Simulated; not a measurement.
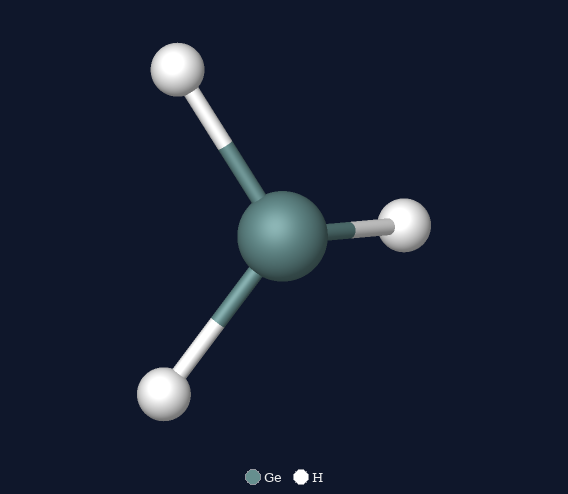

Charge 0, doublet. Sticks follow a distance rule. Harmonic vibrations computed with UKS PBE0-D4/def2-TZVP at a stationary point of the same level.

Minimum or transition state?

A minimum: no imaginary frequency, and the lowest mode lies at 695 cm⁻¹.

List the wavenumbers.

6 modes: 695, 855, 855, 2111, 2151, 2151 cm⁻¹.

The PBE0-D4/def2-TZVP vibrational analysis behind this (4 atoms in its input) took 7.5 s (wall time) on 4 threads of Arm Neoverse V2. The host was shared with other jobs. The program was a development build.
